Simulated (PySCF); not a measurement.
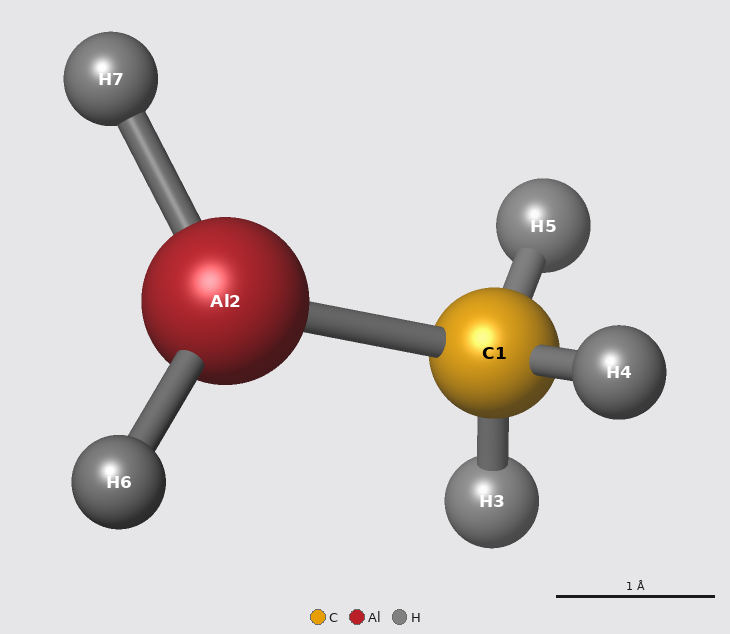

The view is orthographic, and the bar gives the scale. The computed structure is the end point of a PBE0-D3(BJ)/def2-SVP optimisation. No frequency run is at hand to confirm it as a minimum.

Reconstruct the coordinates (Å) as seen: x to the right, y up, z towards the viewer, origin at the mean of the atomic positions.

```xyz
7
CH5Al
C    0.78  -0.14  -0.42
Al  -0.93   0.19   0.47
H    0.76  -1.08  -0.99
H    1.57  -0.27   0.34
H    1.09   0.67  -1.09
H   -1.61  -0.96   1.33
H   -1.66   1.60   0.37
```

Run time: the PBE0-D3(BJ)/def2-SVP geometry optimisation behind this (7 atoms in its input) needed 8.2 s of wall time on one thread (processor not recorded).
